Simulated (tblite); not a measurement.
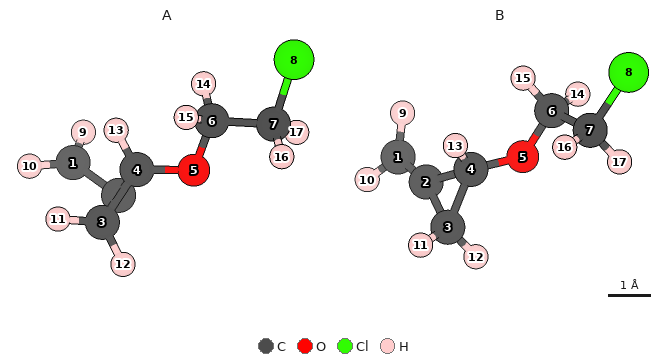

Two geometries of C$_{6}$H$_{9}$ClO (charge +1, multiplicity 2), drawn at one scale. One is the start of a relaxation, the other its converged end. Style: ball-and-stick. Shown at a tilt.

Computed with GFN2-xTB geometry optimisation, gas phase (tblite 0.8.0). 

Which geometry has the lower energy?

Answer. Structure B is the relaxed one. H15 moves most after the best rigid fit: 1.51 Å. By element the largest moves are H 1.51 Å, C 0.83 Å, O 0.62 Å, Cl 0.32 Å. Among the contacts that change: C1–C2 1.500 → 1.294 Å, C2–C4 1.511 → 1.564 Å, C2–C3 1.491 → 1.446 Å, C3–H12 1.126 → 1.083 Å. Bond angles that change, for instance: C1–C2–C3 115.4° → 159.0°, C1–C2–C4 112.9° → 140.7°, C4–O5–C6 113.0° → 119.9°. Groups turn about O5–C6 by about 90°. After 150 geometry steps the energy has fallen by 55.4 kcal/mol.

Run time: the GFN2-xTB geometry optimisation behind this (17 atoms in its input) took 1.3 s (wall time) on one thread of Arm Neoverse V1, with a peak memory of 0.18 GiB. The host was shared with other jobs, which can slow a run.
